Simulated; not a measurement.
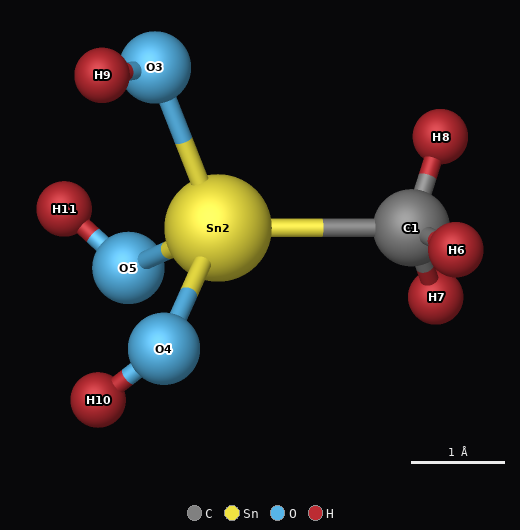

**Figure 1.** The input geometry (ball-and-stick view, seen on its broad side; atoms are numbered from 1 in the order of the input). Sticks mark near contacts.

# Run report: CH$_{6}$O$_{3}$Sn (charge +1), geometry relaxation (part 1 of 2)

System: CH$_{6}$O$_{3}$Sn, charge +1, multiplicity 2.
Method: B3LYP/def2-SVP, UKS, core potentials def2-SVP.

The geometry comes from this level: PBE0-D4/def2-TZVP. Figures and captions count atoms from 1; the log counts them from 0 in places.

## The input
```yaml
crystal:
  periodic: [false, false, false]
  atoms:
    - {symbol: C, position_ang: [-1.634780, 0.821450, 0.161210]}
    - {symbol: Sn, position_ang: [0.242220, -0.121540, -0.023890]}
    - {symbol: O, position_ang: [0.658370, -1.274060, 1.505120]}
    - {symbol: O, position_ang: [1.718000, 1.160190, -0.160160]}
    - {symbol: O, position_ang: [0.358560, -1.259930, -1.614460]}
    - {symbol: H, position_ang: [-1.512400, 1.751180, 0.714920]}
    - {symbol: H, position_ang: [-2.026840, 1.031120, -0.832930]}
    - {symbol: H, position_ang: [-2.314250, 0.158830, 0.695300]}
    - {symbol: H, position_ang: [1.532360, -1.093390, 1.861260]}
    - {symbol: H, position_ang: [2.293460, 0.964390, -0.904370]}
    - {symbol: H, position_ang: [0.685300, -2.138250, -1.402000]}
basis:
  gaussian: {orbitals: def2-SVP}
total_charge: 1
magnetization: {spin_polarized: true, initial_magnetization: 1}
hamiltonian: {xc: {name: B3LYP}}
relax: {}
```

Hardware: 1 thread of AMD EPYC (Zen 3), 32 GiB of memory available, shared host.

Command:
```bash
dft run input.yaml --threads 1 --pin off --max-ram 3480MiB --events-out events.jsonl --progress --plain --runs-dir runs
```

## Log
```
The last accepted step is kept in runs//last_step.txt (removed where the run ends without a failure and the disk answers)
Functional definition: B3LYP
  name "B3LYP"
  parameter a0 = 0.2
  parameter ax = 0.72
  parameter ac = 0.81
  exchange = (1 - a0 - ax)*slater_x + ax*b88_x + a0*exact_x
  correlation = (1 - ac)*vwn_rpa_c + ac*lyp_c
1279 factors; integrals over basis functions are off by at most 2.8e-4 eV
mean field evaluation 1: about -13068.8448 eV, gradient 8.2e1 eV
mean field evaluation 2: about -12992.4478 eV, gradient 1.5e2 eV
mean field evaluation 4: about -13088.1669 eV, gradient 3.5e1 eV
mean field evaluation 8: about -13094.5053 eV, gradient 1.3e0 eV
mean field evaluation 16: about -13094.5579 eV, gradient 4.3e-2 eV
mean field evaluation 32: about -13094.5579 eV, gradient 3.7e-5 eV
mean field -13094.55787112 eV, -481.2161259535 hartree, gradient 2.0e-5 eV, S^2 0.760239; 2 other end points of the search recorded, 0 dependent functions left out
the calculation of the forces begins
reference -13094.55812411 eV, -481.2161352509 hartree; 29, 28 occupied and 83, 84 virtual orbitals, 1279 factors
relax step   1: F+E_penalty+E_count = -13094.55787112 eV  Δ(F+E_penalty+E_count) = +0.000e0 eV  max|allowed force component| = 1.229e0 eV/Å  Δτ_max = 0.0000 Å  (73 SCF iters, accepted)
these checks for a lower state are left out or cut short: starts, cluster_reference, orbital_swaps, neighbouring_geometries, increment
1279 factors; integrals over basis functions are off by at most 3.3e-4 eV
mean field -13094.75566261 eV, -481.2233946566 hartree, gradient 1.9e-5 eV, S^2 0.762469; 0 other end points of the search recorded, 0 dependent functions left out
[... from here on the field's lines of each further geometry are left out, up to the last ...]
relax step   2: F+E_penalty+E_count = -13094.75566261 eV  Δ(F+E_penalty+E_count) = -1.978e-1 eV  max|allowed force component| = 6.445e-1 eV/Å  Δτ_max = 0.1944 Å  (43 SCF iters, accepted)
relax step   3: F+E_penalty+E_count = -13094.80848953 eV  Δ(F+E_penalty+E_count) = -5.283e-2 eV  max|allowed force component| = 5.979e-1 eV/Å  Δτ_max = 0.1068 Å  (40 SCF iters, accepted)
relax step   4: F+E_penalty+E_count = -13094.87809125 eV  Δ(F+E_penalty+E_count) = -6.960e-2 eV  max|allowed force component| = 4.720e-1 eV/Å  Δτ_max = 0.1931 Å  (43 SCF iters, accepted)
relax step   5: F+E_penalty+E_count = -13094.92464079 eV  Δ(F+E_penalty+E_count) = -4.655e-2 eV  max|allowed force component| = 2.507e-1 eV/Å  Δτ_max = 0.2000 Å  (40 SCF iters, accepted)
relax step   6: F+E_penalty+E_count = -13094.94403366 eV  Δ(F+E_penalty+E_count) = -1.939e-2 eV  max|allowed force component| = 3.273e-2 eV/Å  Δτ_max = 0.0574 Å  (37 SCF iters, accepted)
relax step   7: F+E_penalty+E_count = -13094.94619446 eV  Δ(F+E_penalty+E_count) = -2.161e-3 eV  max|allowed force component| = 1.432e-2 eV/Å  Δτ_max = 0.0715 Å  (34 SCF iters, accepted)
relax step   8: F+E_penalty+E_count = -13094.93097286 eV  Δ(F+E_penalty+E_count) = +1.522e-2 eV  max|allowed force component| = 5.562e-1 eV/Å  Δτ_max = 0.1857 Å  (33 SCF iters, rejected (line search))
relax step   9: F+E_penalty+E_count = -13094.94715717 eV  Δ(F+E_penalty+E_count) = -9.627e-4 eV  max|allowed force component| = 6.142e-3 eV/Å  Δτ_max = 0.0463 Å  (35 SCF iters, accepted)
relax step  10: F+E_penalty+E_count = -13094.94649987 eV  Δ(F+E_penalty+E_count) = +6.573e-4 eV  max|allowed force component| = 1.654e-1 eV/Å  Δτ_max = 0.0962 Å  (35 SCF iters, rejected (line search))
relax step  11: F+E_penalty+E_count = -13094.94771678 eV  Δ(F+E_penalty+E_count) = -5.596e-4 eV  max|allowed force component| = 2.380e-2 eV/Å  Δτ_max = 0.0469 Å  (35 SCF iters, accepted)
relax step  12: F+E_penalty+E_count = -13094.94781834 eV  Δ(F+E_penalty+E_count) = -1.016e-4 eV  max|allowed force component| = 6.549e-2 eV/Å  Δτ_max = 0.0492 Å  (35 SCF iters, accepted)
relax step  13: F+E_penalty+E_count = -13094.94802498 eV  Δ(F+E_penalty+E_count) = -2.066e-4 eV  max|allowed force component| = 1.905e-2 eV/Å  Δτ_max = 0.0031 Å  (29 SCF iters, accepted)
the calculation of the forces begins
reference -13094.94831532 eV, -481.2304745134 hartree; 29, 28 occupied and 83, 84 virtual orbitals, 1279 factors
relax step  14: F+E_penalty+E_count = -13094.94806120 eV  Δ(F+E_penalty+E_count) = -3.623e-5 eV  max|allowed force component| = 1.689e-3 eV/Å  Δτ_max = 0.0062 Å  (29 SCF iters, accepted)
```

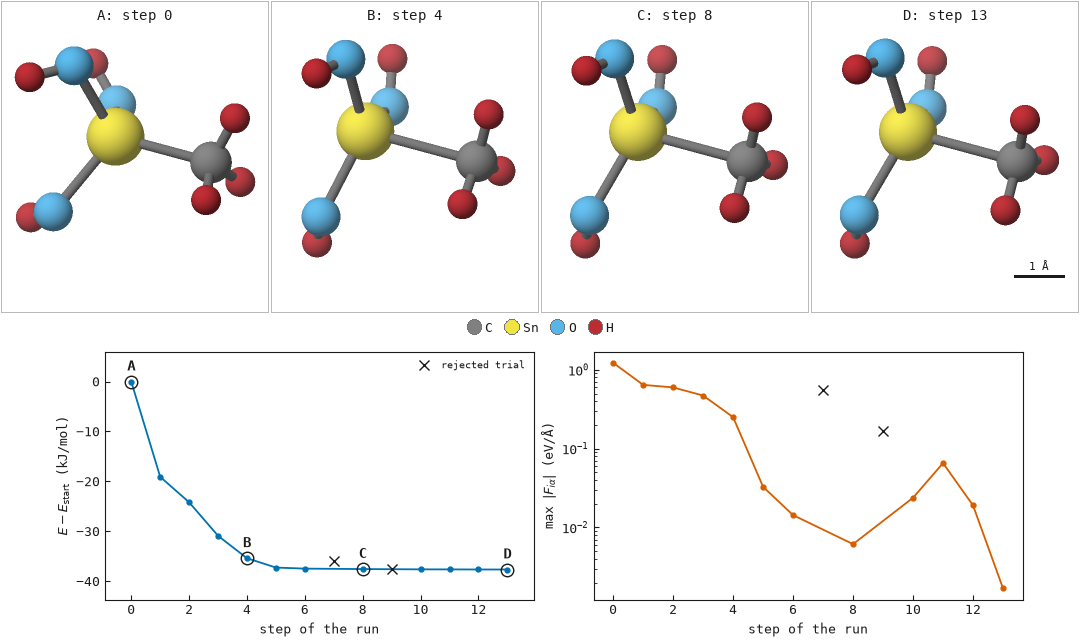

**Figure 2.** Frames of the relaxation (ball-and-stick view, seen at a tilt) above the curves, on which the letters mark them (the first geometry is step 0 here and step 1 in the log).

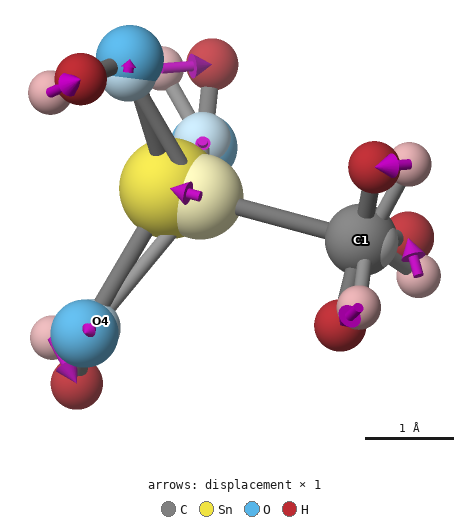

**Figure 3.** Start (faint) and end (solid) with the displacements as pink arrows, at true length (ball-and-stick view, seen at a tilt). The two geometries are laid on each other by the best rigid fit. The largest moves after the best rigid fit, 0.62 Å, are those of H9, H10 and H11. By element the largest moves are H 0.62 Å, Sn 0.39 Å, O 0.16 Å, C 0.08 Å. Among the contacts that change: C1–Sn2 2.109 → 2.417 Å, O3–H9 0.961 → 0.975 Å, C1–H6 1.089 → 1.097 Å. Among the angles that change: C1–Sn2–O3 112.6° → 101.4°, Sn2–C1–H6 109.0° → 98.6°, O3–Sn2–O4 106.2° → 116.2°. The energy falls by 37.6 kJ/mol in 13 geometry steps. The largest force component goes from 1.2 to 0.0017 eV/Å. The line search rejected the trial steps at points 7, 9 (counted from 0) and went back. (Atoms are counted from 1 in the order of the input.)

```
1279 factors; integrals over basis functions are off by at most 4.6e-4 eV
mean field -13094.94806120 eV, -481.2304651746 hartree, gradient 2.5e-5 eV, S^2 0.759838; 1 other end points of the search recorded, 0 dependent functions left out
the calculation of the forces begins
reference -13094.94831532 eV, -481.2304745134 hartree; 29, 28 occupied and 83, 84 virtual orbitals, 1279 factors
Total energy: -13094.94831532 eV, -481.2304745134 hartree
Atom 0 at    -1.565144     0.786429     0.154325 Å, force     0.000530    -0.000358    -0.000039 eV/Å
Atom 1 at     0.586004    -0.294449    -0.057736 Å, force    -0.000778     0.000474    -0.000121 eV/Å
Atom 2 at     0.614214    -1.414716     1.545920 Å, force    -0.000537    -0.000811    -0.000920 eV/Å
Atom 3 at     1.793027     1.245248    -0.057707 Å, force    -0.000502    -0.000597     0.001403 eV/Å
Atom 4 at     0.380287    -1.231174    -1.762968 Å, force     0.000454     0.001689    -0.000120 eV/Å
Atom 5 at    -1.217680     1.810292     0.338318 Å, force    -0.000053     0.000233    -0.000587 eV/Å
Atom 6 at    -1.965344     0.553251    -0.839831 Å, force    -0.000357    -0.000287     0.000103 eV/Å
Atom 7 at    -1.952546     0.216926     1.007830 Å, force     0.000370     0.000244     0.000308 eV/Å
Atom 8 at     1.101060    -1.047693     2.306890 Å, force     0.000611     0.000371     0.001187 eV/Å
Atom 9 at     2.086298     1.549833    -0.936352 Å, force     0.000593     0.000521    -0.001207 eV/Å
Atom 10 at     0.139823    -2.173956    -1.698689 Å, force    -0.000330    -0.001479    -0.000007 eV/Å
Dipole moment:    -0.479071     0.240683     0.047178 e Å
```

## Trajectory as extended XYZ (Å, eV, eV/Å), 14 frames, from step=1 to step=14
```
11
Properties=species:S:1:pos:R:3:forces:R:3 step=1 energy=-13094.55787
C    -1.6348    0.8215    0.1612   -1.2288   0.6170   0.1210
Sn    0.2422   -0.1215   -0.0239   -0.4701   0.2364   0.0463
O     0.6584   -1.2741    1.5051   -0.3896  -0.5151   0.2479
O     1.7180    1.1602   -0.1602    0.1458   0.5114   0.4423
O     0.3586   -1.2599   -1.6145   -0.1245   0.1886  -0.6536
H    -1.5124    1.7512    0.7149    0.3853   0.2766   0.2277
H    -2.0268    1.0311   -0.8329    0.1407  -0.0671  -0.5022
H    -2.3142    0.1588    0.6953    0.0065  -0.4766   0.2221
H     1.5324   -1.0934    1.8613    0.7021  -0.0004   0.5702
H     2.2935    0.9644   -0.9044    0.6375   0.1075  -0.6326
H     0.6853   -2.1383   -1.4020    0.1953  -0.8784  -0.0891
11
Properties=species:S:1:pos:R:3:forces:R:3 step=2 energy=-13094.75566
C    -1.6648    0.8365    0.1642   -0.5784   0.2904   0.0574
Sn    0.2665   -0.1338   -0.0263    0.6018  -0.3018  -0.0598
O     0.6794   -1.3217    1.5280    0.4846   0.2796   0.2836
O     1.7706    1.1778   -0.1482    0.2185  -0.0732  -0.5779
O     0.3860   -1.2810   -1.6595    0.0434  -0.5796   0.2240
H    -1.4753    1.7574    0.7343    0.0944  -0.0465  -0.0128
H    -2.0004    1.0266   -0.8655    0.0929  -0.0504  -0.0084
H    -2.3017    0.1189    0.7011    0.0956  -0.0451  -0.0070
H     1.4864   -1.0777    2.0495   -0.5699  -0.1866  -0.3199
H     2.3025    1.1413   -0.9838   -0.3503   0.0686   0.5727
H     0.5508   -2.2443   -1.4937   -0.1325   0.6445  -0.1519
11
Properties=species:S:1:pos:R:3:forces:R:3 step=3 energy=-13094.80849
C    -1.6573    0.8327    0.1635   -0.2840   0.1429   0.0280
Sn    0.3207   -0.1611   -0.0317    0.5979  -0.3005  -0.0589
O     0.6786   -1.3344    1.5451    0.2550   0.2778   0.1136
O     1.7831    1.1950   -0.1471    0.0174  -0.0945  -0.3795
O     0.3832   -1.2901   -1.6786   -0.0269  -0.3049   0.2436
H    -1.4306    1.7558    0.7175    0.0355  -0.0683  -0.0372
H    -1.9730    0.9897   -0.8787    0.0603  -0.0356   0.0488
H    -2.2617    0.1011    0.7200    0.0788   0.0161  -0.0289
H     1.4231   -1.0671    2.1349   -0.3903  -0.1034  -0.2922
H     2.2750    1.2429   -1.0010   -0.2766  -0.0181   0.4108
H     0.4588   -2.2645   -1.5438   -0.0671   0.4886  -0.0481
```

Cost: the run behind this (11 atoms in its input) took 3.1 min (wall time) on one thread of AMD EPYC 7R43 (Zen 3). The machine was shared, and the program was a development build.
